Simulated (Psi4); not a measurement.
**Run report: BNH4, excited-state calculation**

BNH4, computed with TDDFT (B3LYP)/6-311+G**, RKS (Psi4 1.11).

The geometry comes from this level: PBE0-D4/def2-TZVP.

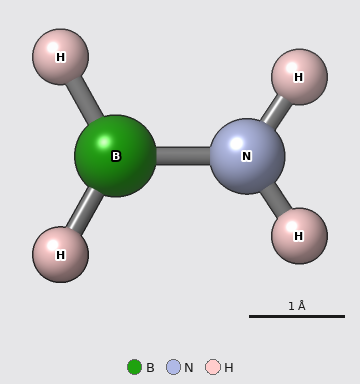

Figure 1. The structure as given in the input (ball-and-stick view, seen on its broad side). Bond lengths as drawn: B–H 1.20 Å, B–N 1.38 Å and H–N 1.01 Å.

Input (input.inp):
```python
memory 1600 mb

molecule {
  0 1
  B     -0.128200    -0.679600    -0.025600
  N      0.146100     0.677400     0.010800
  H      0.225800    -1.368000     0.887500
  H     -0.712000    -1.128700    -0.969200
  H     -0.121600     1.313700    -0.720800
  H      0.632000     1.121400     0.771300
  symmetry c1
}

set basis 6-311+G**
set reference rks
set puream true
set scf_type pk
set dft_radial_points 75
set dft_spherical_points 302
set save_jk true

from psi4.driver.procrouting.response.scf_response import tdscf_excitations
E, wfn = energy("b3lyp", return_wfn=True)
states = tdscf_excitations(wfn, states=4, tda=False)
print_variables()
```

Machine: 1 thread of AMD EPYC (Zen 5), 64 GiB of memory available, shared host.

Command:
```bash
psi4 -n 1 input.inp input.out
```

Log:
```
Psi4 1.11 release

   => Loading Basis Set <=

    Name: 6-311+G**
    Role: ORBITAL
    Keyword: BASIS

         ---------------------------------------------------------
                                   SCF
                              RKS Reference
                        1 Threads,   1525 MiB Core
         ---------------------------------------------------------

  ==> Geometry <==

    Molecular point group: c1
    Full point group: C1

    Geometry (in Angstrom), charge = 0, multiplicity = 1:

       Center              X                  Y                   Z               Mass
    ------------   -----------------  -----------------  -----------------  -----------------
         B           -0.150884644032    -0.746453663855    -0.020020501748    11.009305360000
         N            0.123415355968     0.610546336145     0.016379498252    14.003074004430
         H            0.203115355968    -1.434853663855     0.893079498252     1.007825032230
         H           -0.734684644032    -1.195553663855    -0.963620501748     1.007825032230
         H           -0.144284644032     1.246846336145    -0.715220501748     1.007825032230
         H            0.609315355968     1.054546336145     0.776879498252     1.007825032230

  Running in c1 symmetry.

  Rotational constants: A =      4.63645  B =      0.92433  C =      0.77069 [cm^-1]
  Rotational constants: A = 138997.27363  B =  27710.84607  C =  23104.64580 [MHz]
  Nuclear repulsion =   32.316093047941223

  Charge       = 0
  Multiplicity = 1
  Electrons    = 16
  Nalpha       = 8
  Nbeta        = 8

  ==> Algorithm <==

  SCF Algorithm Type is PK.
  DIIS enabled.
  MOM disabled.
  Fractional occupation disabled.
  Guess Type is SAD.
  Energy threshold   = 1.00e-06
  Density threshold  = 1.00e-06
  Integral threshold = 1.00e-12

  ==> Primary Basis <==

  Basis Set: 6-311+G**
    Blend: 6-311+G**
    Number of shells: 36
    Number of basis functions: 68
    Number of Cartesian functions: 70
    Spherical Harmonics?: true
    Max angular momentum: 2

  ==> DFT Potential <==

   => LibXC <=

    Version 7.1.2

   => Composite Functional: B3LYP <=

    B3LYP Hyb-GGA Exchange-Correlation Functional

    Deriv               =              1
    GGA                 =           TRUE
    Meta                =          FALSE

    Exchange Hybrid     =           TRUE
    MP2 Hybrid          =          FALSE

   => Exchange Functionals <=

    0.0800   Slater exchange
    0.7200         Becke 88

   => Exact (HF) Exchange <=

    0.2000               HF

   => Correlation Functionals <=

    0.1900   Vosko, Wilk & Nusair (VWN5_RPA)
    0.8100   Lee, Yang & Parr

   => LibXC Density Thresholds  <==

    XC_HYB_GGA_XC_B3LYP:  1.00E-15

   => Molecular Quadrature <=

    Radial Scheme          =       TREUTLER
    Pruning Scheme         =           NONE
    Nuclear Scheme         =       TREUTLER

    Blocking Scheme        =         OCTREE
    BS radius alpha        =              1
    Pruning alpha          =              1
    Radial Points          =             75
    Spherical Points       =            302
    Total Points           =         131724
    Total Blocks           =           1041
    Max Points             =            254
    Max Functions          =             68
    Weights Tolerance      =       1.00E-15

  ==> Integral Setup <==

  Using in-core PK algorithm.
   Calculation information:
      Number of atoms:                   6
      Number of AO shells:              36
      Number of primitives:             62
      Number of atomic orbitals:        70
      Number of basis functions:        68

      Integral cutoff                 1.00e-12
      Number of threads:                 1

  Performing in-core PK
  Using 5506062 doubles for integral storage.
  We computed 221849 shell quartets total.
  Whereas there are 222111 unique shell quartets.

  ==> DiskJK: Disk-Based J/K Matrices <==

    J tasked:                  Yes
    K tasked:                  Yes
    wK tasked:                  No
    Memory [MiB]:              895
    Schwarz Cutoff:          1E-12

  Cached 100.0% of DFT collocation blocks in 0.243 [GiB].

  Minimum eigenvalue in the overlap matrix is 2.1494213156E-03.
  Reciprocal condition number of the overlap matrix is 3.0447744398E-04.
    Using symmetric orthogonalization.

  ==> Pre-Iterations <==

  SCF Guess: Superposition of Atomic Densities via on-the-fly atomic UHF (no occupation information).

   -------------------------
    Irrep   Nso     Nmo
   -------------------------
     A         68      68
   -------------------------
    Total      68      68
   -------------------------

  ==> Iterations <==

                        Total Energy        Delta E     RMS |[F,P]|

   @RKS iter SAD:   -81.42382687858412   -8.14238e+01   0.00000e+00
   @RKS iter   1:   -81.76003670017951   -3.36210e-01   1.24520e-02 DIIS/ADIIS
   @RKS iter   2:   -81.33531525132065    4.24721e-01   1.75470e-02 DIIS/ADIIS
   @RKS iter   3:   -82.06528929441860   -7.29974e-01   1.81987e-03 DIIS/ADIIS
   @RKS iter   4:   -82.07206141785792   -6.77212e-03   8.72101e-04 DIIS/ADIIS
   @RKS iter   5:   -82.07409040406242   -2.02899e-03   5.30189e-05 DIIS
   @RKS iter   6:   -82.07409837036691   -7.96630e-06   5.14232e-06 DIIS
   @RKS iter   7:   -82.07409846918755   -9.88206e-08   4.34925e-07 DIIS
  Energy and wave function converged.

  ==> Post-Iterations <==

   Electrons on quadrature grid:
      Ntotal   =   16.0000031924 ; deviation = 3.192e-06

    Orbital Energies [Eh]
    ---------------------

    Doubly Occupied:

       1A    -14.318962     2A     -6.729289     3A     -0.877703
       4A     -0.531772     5A     -0.521147     6A     -0.397171
       7A     -0.323329     8A     -0.310633

    Virtual:

       9A     -0.006524    10A     -0.006443    11A      0.030922
      12A      0.035819    13A      0.061549    14A      0.092584
      15A      0.103946    16A      0.131938    17A      0.149193
      18A      0.156469    19A      0.166467    20A      0.199610
      21A      0.258535    22A      0.259132    23A      0.402664
      24A      0.415054    25A      0.417430    26A      0.471052
      27A      0.517354    28A      0.533784    29A      0.624926
      30A      0.677975    31A      0.710845    32A      0.769910
      33A      0.796511    34A      0.903722    35A      0.905893
      36A      0.992682    37A      1.085527    38A      1.166075
      39A      1.179012    40A      1.328235    41A      1.571916
      42A      1.582558    43A      1.627371    44A      1.685280
      45A      1.722160    46A      1.749642    47A      1.907086
      48A      1.965855    49A      1.977696    50A      2.024130
      51A      2.116388    52A      2.148845    53A      2.427841
      54A      2.455751    55A      2.457808    56A      2.564440
      57A      2.597549    58A      2.727407    59A      2.753355
      60A      2.804605    61A      2.863711    62A      3.016230
      63A      3.276056    64A      3.818594    65A      4.659660
      66A      4.755940    67A     14.647364    68A     35.593811

    Final Occupation by Irrep:
              A
    DOCC [     8 ]
    NA   [     8 ]
    NB   [     8 ]

  @RKS Final Energy:   -82.07409846918755

   => Energetics <=

    Nuclear Repulsion Energy =             32.3160930479412229
    One-Electron Energy =                -173.4845857952344090
    Two-Electron Energy =                  69.2048198415487832
    DFT Exchange-Correlation Energy =     -10.1104255634431439
    Empirical Dispersion Energy =           0.0000000000000000
    VV10 Nonlocal Energy =                  0.0000000000000000
    Total Energy =                        -82.0740984691875468

Computation Completed

Properties will be evaluated at   0.000000,   0.000000,   0.000000 [a0]

Properties computed using the SCF density matrix

 Multipole Moments:

 ------------------------------------------------------------------------------------
     Multipole            Electronic (a.u.)      Nuclear  (a.u.)        Total (a.u.)
 ------------------------------------------------------------------------------------

 L = 1.  Multiply by 2.5417464519 to convert [e a0] to [Debye]
 Dipole X            :          0.0691328            0.0811556            0.1502884
 Dipole Y            :          0.3424201            0.4016450            0.7440651
 Dipole Z            :          0.0092115            0.0107185            0.0199300
 Magnitude           :                                                    0.7593528

 ------------------------------------------------------------------------------------

	total time  =          2 seconds =       0.03 minutes

******************************************************************************************
**********                               WARNING                                **********
**********       The names of excited state variables changed between 1.5       **********
**********     and 1.6. For a quick solution, remove the symmetry specifier     **********
**********   from the variable name. For full details, see 'Notes on Psivars'   **********
**********                        in the documentation.                         **********
******************************************************************************************

         ---------------------------------------------------------
                         TDSCF excitation energies
         ---------------------------------------------------------

  ==> Options <==

     Residual threshold  : 1.0000e-04
     Initial guess       : denominators
     Reference           : RHF
     Solver type         : RPA (Hamiltonian)

  ==> Requested Excitations <==

      4 singlet states with A symmetry

  ==> Seeking the lowest 4 singlet states with A symmetry

                        Generalized Hamiltonian Solver

  ==> Options <==

    Max number of iterations        = 60
    Eigenvector tolerance           = 1.0000e-04
    Max number of expansion vectors = 800

  => Iterations <=
                              Max[D[value]]     Max[|R|]   # vectors
  HamiltonianSolver iter   1:   3.04689e-01  7.71367e-02     16
  HamiltonianSolver iter   2:   1.27050e-03  2.14513e-02     24
  HamiltonianSolver iter   3:   4.37479e-05  6.69838e-03     32
  HamiltonianSolver iter   4:   3.48586e-06  3.95694e-03     40
  HamiltonianSolver iter   5:   1.27208e-02  6.18614e-02     48
  HamiltonianSolver iter   6:   7.17880e-04  1.76828e-02     54
  HamiltonianSolver iter   7:   4.62967e-05  6.62197e-03     60
  HamiltonianSolver iter   8:   3.96447e-06  2.69349e-03     62
  HamiltonianSolver iter   9:   5.95680e-07  9.41173e-04     64
  HamiltonianSolver iter  10:   5.88486e-08  3.24345e-04     66
  HamiltonianSolver iter  11:   6.45433e-09  1.13215e-04     68
  HamiltonianSolver iter  12:   5.63774e-10  5.72534e-05     70      Converged

******************************************************************************************
**********                               WARNING                                **********
**********  Length-gauge rotatory strengths are **NOT** gauge-origin invariant  **********
******************************************************************************************

                                    Excitation Energy         Total Energy        Oscillator Strength             Rotatory Strength
     #   Sym: GS->ES (Trans)        au              eV              au          au (length)    au (velocity)    au (length)    au (velocity)
    ---- -------------------- --------------- --------------- --------------- --------------- --------------- --------------- ---------------
     1        A->A (1 A)       0.26366         7.17443        -81.81044        0.0591          0.0595          0.0000          0.0000
     2        A->A (1 A)       0.26403         7.18468        -81.81007        0.0000          0.0000          0.0000          0.0000
     3        A->A (1 A)       0.28364         7.71821        -81.79046        0.0043          0.0051         -0.0000         -0.0000
     4        A->A (1 A)       0.29062         7.90817        -81.78348        0.1759          0.1773         -0.0000         -0.0000

Contributing excitations and de-excitations
Only contributions with abs(coeff) > 1.00e-01 will be printed:

Excited State    1 (1 A):   0.26366 au   172.81 nm f = 0.0591
  Sums of squares: Xssq =  1.000290e+00; Yssq =  2.898963e-04; Xssq - Yssq =  1.000000e+00
      8a  ->   9a     0.996717 (99.344%)

Excited State    2 (1 A):   0.26403 au   172.57 nm f = 0.0000
  Sums of squares: Xssq =  1.000468e+00; Yssq =  4.678532e-04; Xssq - Yssq =  1.000000e+00
      7a  ->  10a     0.990444 (98.098%)
      7a  ->  13a     0.127598 ( 1.628%)

Excited State    3 (1 A):   0.28364 au   160.64 nm f = 0.0043
  Sums of squares: Xssq =  1.000066e+00; Yssq =  6.632930e-05; Xssq - Yssq =  1.000000e+00
      7a  ->   9a     0.997674 (99.535%)

Excited State    4 (1 A):   0.29062 au   156.78 nm f = 0.1759
  Sums of squares: Xssq =  1.008592e+00; Yssq =  8.592184e-03; Xssq - Yssq =  1.000000e+00
      7a  ->  11a     0.110039 ( 1.211%)
      8a  ->  10a    -0.981316 (96.298%)

******************************************************************************************
**********                               WARNING                                **********
**********       The names of excited state variables changed between 1.5       **********
**********     and 1.6. For a quick solution, remove the symmetry specifier     **********
**********   from the variable name. For full details, see 'Notes on Psivars'   **********
**********                        in the documentation.                         **********
******************************************************************************************

  Variable Map:
  ----------------------------------------------------------------------------
  "CURRENT ENERGY"              =>     -82.074098469188
  "CURRENT REFERENCE ENERGY"    =>     -82.074098469188
  "DD SOLVATION ENERGY"         =>       0.000000000000
  "DFT FUNCTIONAL TOTAL ENERGY" =>     -82.074098469188
  "DFT TOTAL ENERGY"            =>     -82.074098469188
  "DFT VV10 ENERGY"             =>       0.000000000000
  "DFT XC ENERGY"               =>     -10.110425563443
  "GRID ELECTRONS ALPHA"        =>       8.000001596194
  "GRID ELECTRONS BETA"         =>       8.000001596194
  "GRID ELECTRONS TOTAL"        =>      16.000003192388
  "NUCLEAR REPULSION ENERGY"    =>      32.316093047941
  "ONE-ELECTRON ENERGY"         =>    -173.484585795234
  "PCM POLARIZATION ENERGY"     =>       0.000000000000
  "PE ENERGY"                   =>       0.000000000000
  "SCF ITERATION ENERGY"        =>     -82.074098469188
  "SCF ITERATIONS"              =>       7.000000000000
  "SCF TOTAL ENERGY"            =>     -82.074098469188
  "TWO-ELECTRON ENERGY"         =>      69.204819841549
  "XC GRID RADIAL POINTS"       =>      75.000000000000
  "XC GRID SPHERICAL POINTS"    =>     302.000000000000
  "XC GRID TOTAL POINTS"        =>  131724.000000000000

  Array Variable Map:
  ----------------------------------------------------------------------------
  "CURRENT DIPOLE"              =>       0.150288406928 ... 0.019929980372 1 by 3
  "SCF DIPOLE"                  =>       0.150288406928 ... 0.019929980372 1 by 3
  "SCF TOTAL ENERGIES"          =>     -81.423826878584 ... -82.074098469188 1 by 8

    Psi4 run time: 0:00:13.58
```

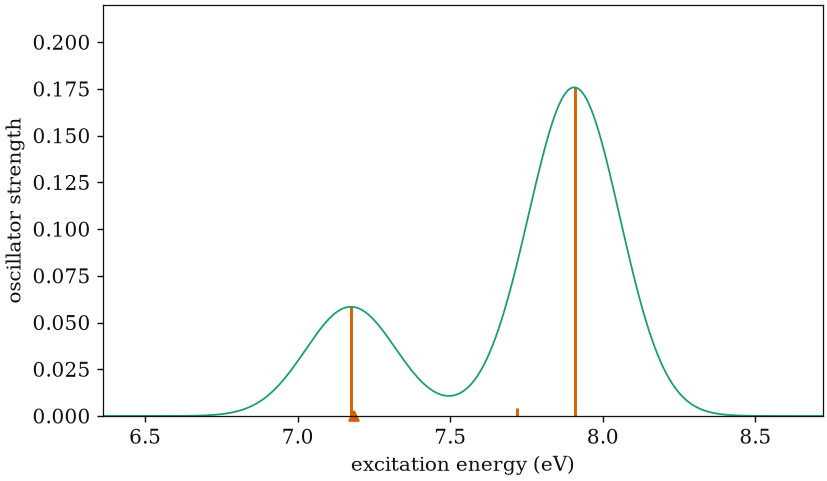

Figure 2. Computed excitations as sticks (degenerate states added up, dark ones marked on the axis), with a Gaussian envelope of 0.35 eV full width at half maximum, scaled to the tallest. Of the 4 states the lowest lies at 7.17 eV (f = 0.059); the strongest line is at 7.91 eV, or 157 nm (f = 0.176).

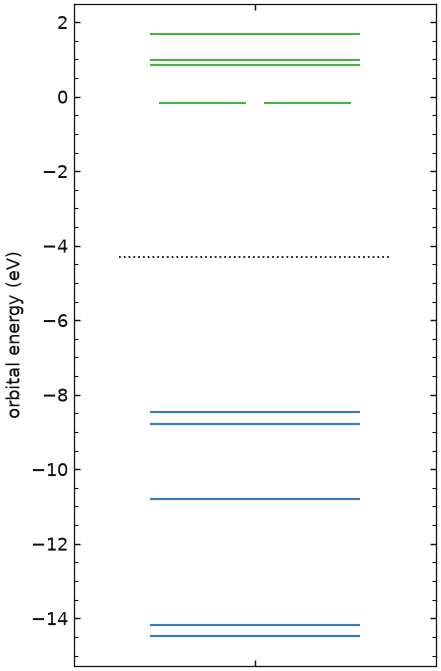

Figure 3. Orbital energies near the frontier; the dotted line parts filled from empty levels, and levels within 0.02 eV of each other stand side by side. Highest filled −8.45 eV, lowest empty −0.18 eV, 8.27 eV apart.

Key numbers:

| quantity | value |
| --- | --- |
| outcome | converged |
| total energy | −82.074098 hartree |
| basis functions | 68 |
| HOMO | −8.45 eV |
| LUMO | −0.18 eV |
| dipole moment | 1.93 D |
| lowest excitation | 7.17 eV |
| wall time | 14 s |
| peak memory | 0.5 GiB |
